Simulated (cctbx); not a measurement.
# What bonding does to the structure factors of PbPt

PbPt in the hexagonal space group P6₃/mmc, a = 4.382 Å and c = 5.528 Å. Static structure factors of the conventional cell, from a PBE density from GPAW (a 450 eV cutoff and 6 × 6 × 4 k-points), are set against those of free spherical atoms at the same places. The cell and the atoms were relaxed with PBE first. The right panel gives the relative changes of the structure factors for X-rays and for electrons, without the weakest reflections.

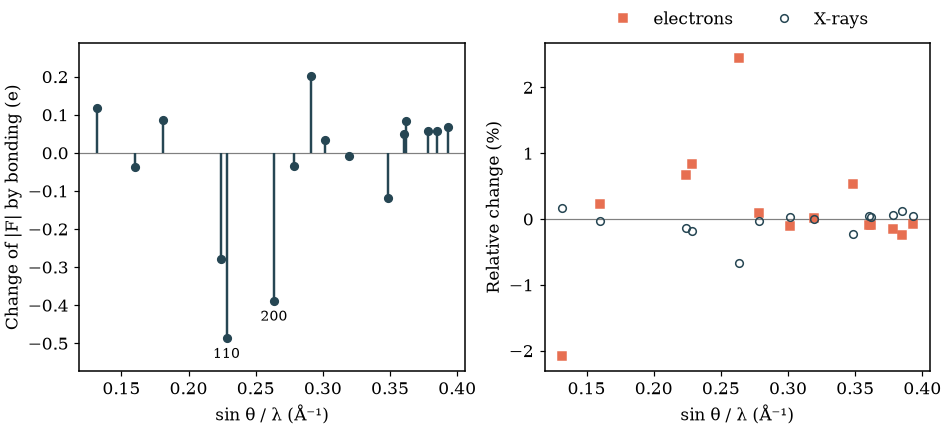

Among the reflections shown the largest change is on 110: |F| goes from 262.43 to 261.94 e, a change of −0.2 %. Electrons feel the nuclei and the electrons together, and at low angles the two nearly cancel, so the same change of density weighs more: for electrons the structure factor of 200 changes by 2.4 %, for X-rays by −0.7 %.

| reflection | d (Å) | free atoms (e) | crystal (e) | change (e) |
| --- | --- | --- | --- | --- |
| 100 | 3.795 | 68.37 | 68.49 | 0.117 |
| 101 | 3.129 | 126.08 | 126.04 | −0.038 |
| 002 | 2.764 | 6.55 | 6.63 | 0.087 |
| 102 | 2.234 | 196.25 | 195.97 | −0.280 |
| 110 | 2.191 | 262.43 | 261.94 | −0.487 |
| 200 | 1.897 | 58.02 | 57.63 | −0.389 |
| 201 | 1.795 | 109.64 | 109.61 | −0.035 |
| 112 | 1.717 | 6.36 | 6.56 | 0.202 |

The run says nothing on whether this crystal structure is the stable one.

Unless a measurement is named, the values are calculated.

Measured cost of this study's runs, whether or not they are used above (PtPb), on shared hosts:

| program | run | level | atoms | k-mesh | cutoff | hardware | wall time |
| --- | --- | --- | --- | --- | --- | --- | --- |
| GPAW | SCF and density | PBE | 4 | 6×6×4 | 450 eV | 4 MPI ranks of Arm Neoverse N1 | 25 s |
| cctbx | structure factors | – | – | – | – | 1 thread of Arm Neoverse N1 | 0.41 s |

Each time is that of one step. Some steps read the files of earlier runs, which need not all be listed here.
